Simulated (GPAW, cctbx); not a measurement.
# Bonding in SbPW as X-rays see it

Question: by how much does bonding change the X-ray structure factors of SbPW, how firmly does DFT give the change, and what does a routine refinement make of it?

The cell comes from substitution in a known structure type and wasn't matched to any measured phase. All numbers below are calculated.

### 1. Find the equilibrium geometry

The density hangs on the geometry, so cell and atoms are relaxed first, with the symmetry held. The cutoff is set higher than for the density because stress converges slowly with plane waves.

Settings: GPAW 26.7.0, PBE, 570 eV, 6×4×6 k-points (along the axes of the calculation cell), Fermi–Dirac width 0.1 eV, BFGS to 0.03 eV/Å.

```text
cell
1.0
     3.345000000    0.000000000    0.000000000
     0.000000000    0.000000000   -5.264000000
    -1.672500000    5.748000000    0.000000000
W Sb P
2 2 2
Direct
0.901900000 0.486200000 0.803800000
0.098100000 0.986200000 0.196200000
0.564800000 0.378300000 0.129600000
0.435200000 0.878300000 0.870400000
0.698600000 0.694400000 0.397200000
0.301400000 0.194400000 0.602800000
```

```console
$ OMP_NUM_THREADS=1 mpirun -n 4 gpaw python run.py > gpaw.log
```

```text
BFGS:    0      -39.954189        3.656726
BFGS:    1      -40.919925        2.290261
BFGS:    2      -41.693692        1.182617
BFGS:    3      -41.805666        0.798190
...
BFGS:   21      -41.915390        0.047931
BFGS:   22      -41.915601        0.036393
BFGS:   23      -41.915683        0.021531
cell  3.3065 5.5354 6.3081  90.00 105.19 90.00
volume 111.420 A^3, largest force 0.020 eV/A, largest stress 0.12 GPa
```

After 23 steps the volume has changed by +10.1 % and the energy by -1.961 eV; the largest stress left is 0.12 GPa. It took 17 min on 4 cores of Arm Neoverse V2 (shared host), peak memory 1.6 GiB.

Relaxed structure: Cmc2_1 (no. 36), a = 3.3065 Å, b = 12.1752 Å, c = 5.5354 Å, α = 90.00°, β = 90.00°, γ = 90.00°.

```csv
atom,mult.,x,y,z
W1,4,0,0.8841,0.5241
Sb1,4,0,0.5687,0.6259
P1,4,0,0.7096,0.2911
```

### 2. The all-electron density

X-rays see the whole electron density, so the PAW density is rebuilt with its core regions. Subtracting spherical free atoms from the same code cancels the cores and leaves the deformation density Δρ, the part due to bonding.

Settings: PBE, 450 eV, 7×4×7 k-points (along the axes of the calculation cell), Fermi–Dirac width 0.1 eV; primitive cell of 6 atoms.

```console
$ OMP_NUM_THREADS=1 mpirun -n 4 gpaw python run.py > gpaw.log
```

```text
|iter:   1|       0s |  -42.174992 | +0.63 |       |
|iter:   2|       3s |  -42.220851 | -0.88 | -1.32 |
|iter:   3|       6s |  -41.923709 | -1.23 | -1.35 |
...
|iter:  10|      27s |  -41.786415c| -6.03 | -3.67 |
|iter:  11|      30s |  -41.786415c| -6.73 | -4.29c|
|iter:  12|      33s |  -41.786415c| -7.50c| -4.82c|
```

```text
gpts.py:43: UserWarning: Initial realspace grid (18,28,32) inconsistent with symmetries.
gpts.py:43: UserWarning: Initial realspace grid (18,28,32) inconsistent with symmetries.
gpts.py:43: UserWarning: Initial realspace grid (18,28,32) inconsistent with symmetries.
gpts.py:43: UserWarning: Initial realspace grid (18,28,32) inconsistent with symmetries.
gpts.py:70: UserWarning: Using symmetrized grid: (32,28,32).
gpts.py:70: UserWarning: Using symmetrized grid: (32,28,32).
gpts.py:70: UserWarning: Using symmetrized grid: (32,28,32).
gpts.py:70: UserWarning: Using symmetrized grid: (32,28,32).
grid (64, 56, 64)  electrons 280.000  moved by bonding 1.438 e
deformation density beyond 0.5 A of the nuclei: max 0.157, min -0.223 e/A^3
atom        x       y       z   Voronoi charge  moment
W 1    0.8841  0.4759  0.7681     -0.009       0.00
W 2    0.1159  0.9759  0.2319     -0.009       0.00
Sb3    0.5687  0.3741  0.1374      0.115       0.00
Sb4    0.4313  0.8741  0.8626      0.115       0.00
P 5    0.7096  0.7089  0.4191     -0.106       0.00
P 6    0.2904  0.2089  0.5809     -0.106       0.00
mean inner potential of superposed free atoms 24.749 V
total magnetic moment 0.000 muB
```

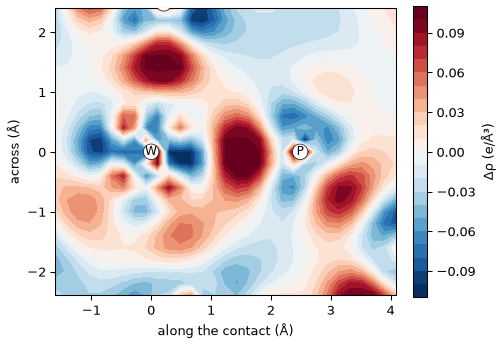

Deformation density in a plane through the shortest contact of the W atom at the origin; red gains electrons, blue loses them.

P gains most (-0.11 e) and Sb loses most (+0.12 e), which isn't the order of electronegativity: valence and coordination count too, and Voronoi cells cut space at the midplane whatever the atoms' sizes. Such charges fall far short of formal ones, since overlapping free atoms already put density on their neighbours. Along the shortest contact from the W atom at the map's origin, W–P at 2.49 Å, Δρ is +0.11 e/Å³ at the midpoint and highest, +0.16, 1.55 Å from W (points within 0.5 Å of a nucleus left out): a bond charge, the mark of covalency, pulled towards P. At the midpoints of other shortest contacts it is +0.12 (Sb–P, 2.52 Å), +0.05 (W–Sb, 2.81 Å), -0.01 (Sb–Sb, 3.23 Å) and +0.01 (W–W, 3.31 Å) e/Å³. Point values carry grid noise of about 0.01 e/Å³. The run needed 12 iterations, 44 s.

### 3. Structure factors

The Fourier components of Δρ, added to those of the free atoms, give the static X-ray structure factors; the Mott–Bethe relation turns them into the Fourier components V of the potential that fast electrons feel.

```text
static structure factors of the conventional cell: F in electrons, V (Mott-Bethe) in volts
   h  k  l      d  |F| table  |F| free   |F| DFT   change   |V| free  |V| DFT  change %
   0  2  0  6.0876   110.107   110.102   109.883   -0.219     2.800    2.967      6.0
   0  2  1  4.0955   167.433   167.295   167.802    0.508     3.784    3.620     -4.4
   1  1  0  3.1909    25.941    25.762    25.888    0.126     1.100    1.127      2.4
   0  4  0  3.0438   256.822   256.651   256.602   -0.049     6.066    6.075      0.2
   0  0  2  2.7677   302.888   302.683   302.078   -0.605     7.242    7.334      1.3
   1  1  1  2.7645   231.094   230.998   231.189    0.191     6.504    6.467     -0.6
   0  4  1  2.6672   151.977   152.113   152.595    0.481     5.979    5.909     -1.2
   1  3  0  2.5634   161.022   160.832   160.565   -0.267     3.236    3.272      1.1
   0  2  2  2.5195   144.934   145.004   145.182    0.178     5.222    5.197     -0.5
   1  3  1  2.3261   343.387   343.176   342.584   -0.592     9.286    9.350      0.7
   1  1  2  2.0908   198.115   197.888   197.541   -0.347     4.915    4.943      0.6
   0  4  2  2.0477   259.113   258.711   257.762   -0.949     6.190    6.271      1.3
   0  6  0  2.0292   211.576   211.427   210.602   -0.825     5.443    5.513      1.3
   1  5  0  1.9607   157.194   156.829   156.124   -0.705     3.718    3.774      1.5
```

The largest X-ray change is -0.95 e on 042, 0.4 % of |F|. For electrons V goes as (Z − F)/g², so a change of F counts against Z − F, which is small at low angle and wherever the atoms' terms cancel: |V| of 020 moves by +6.0 % (2.80 to 2.97 V) against -0.2 % in |F|. The last three rows still change by up to 0.95 e; the table stops while the angles are still low. The tabulated Hartree–Fock atoms differ from the free DFT atoms by up to 0.40 e, so the choice of reference atom matters too.

### 4. Which functional?

The same geometry is run with other functionals, to see whether the bonding signal is larger than the spread between approximations. Free atoms are LDA for LDA and PBE otherwise; meta-GGAs and hybrids keep PBE cores. Any other changed setting is in the row's label.

```
   run  ΔF 042 (e)  ΔF 002 (e)  ΔF 131 (e)  q(P) (e)  moved (e)     time
   PBE      -0.949      -0.605      -0.592    -0.106      1.438     44 s
   LDA      -0.933      -0.553      -0.571    -0.096      1.388     43 s
r2SCAN      -0.980      -0.546      -0.574    -0.111      1.590  2.1 min
```

At the base's settings ΔF(042) spans -0.980 to -0.933 e, a spread of 5 % of the PBE value; over the three listed reflections the spread is at most 10 %, so sign and size hold across the functionals. Times are from shared hosts.

### 5. Refining ordinary atoms against data with bonding

Routine crystallography fits spherical atoms. To see the bias, intensities are simulated from tabulated atoms plus the DFT change ΔF, so that bonding alone can misfit (7170 reflections of the full sphere, merged to the counts below, to 0.4 Å, 1 % proportional noise plus counting noise, assumed isotropic U as listed, Δρ smeared by the mean U) and refined with cctbx over different ranges.

```csv
range,data,R1,GooF,U W1 (true 0.0055),U Sb1 (true 0.0064),U P1 (true 0.0097),largest shift (Å),"Δρ max, min (e/Å³)"
all data,1980,0.0060,0.94,0.0055,0.0064,0.0097,0.0002,"0.59, -0.80"
"low resolution, d > 0.84",230,0.0038,0.95,0.0055,0.0064,0.0094,0.0027,"0.19, -0.23"
"high order, d < 0.75",1654,0.0070,0.95,0.0055,0.0064,0.0097,0.0008,"0.47, -0.63"
"occupancies free, d > 0.7",392,0.0038,0.92,0.0055,0.0064,0.0097,0.0015,"0.23, -0.31"
```

With all data GooF is 0.94, so at this noise the bonding hardly shows; the top residual peak lies 1.04 Å from P and 1.48 Å from W. No U is off by more than 3 s.u. at low resolution. With W1 held at 1 and the scale free, the other occupancies refine to Sb1 1.000(0.001) and P1 1.000(0.005), within three s.u. of full.

### 6. Answer

Bonding moves 1.44 e in the primitive cell of SbPW and changes the structure factors of the conventional cell in the table above by at most 0.95 e (042, 0.4 %), and among reflections above 2 % of the strongest by up to 0.5 % (110). The shortest bond, W–P, has Δρ = +0.11 e/Å³ at its midpoint, a covalent bond charge. At the base's settings ΔF(042) spans -0.980 to -0.933 e, a spread of 5 % of the PBE value; over the three listed reflections the spread is at most 10 %, so sign and size hold across the functionals. With all data GooF is 0.94, so at this noise the bonding hardly shows. Limits: static density, frozen cores, no spin–orbit coupling.

[Outputs are excerpts: Python notices, other lines and further rows are left out; steps that failed or that the build refused (PBEsol, TPSS) are not shown.]

[Logs are printed without paths, hosts, clocks, repeated set-up lines and the standing remarks that a program may print on its own settings, such as how far it seeks lower states.]
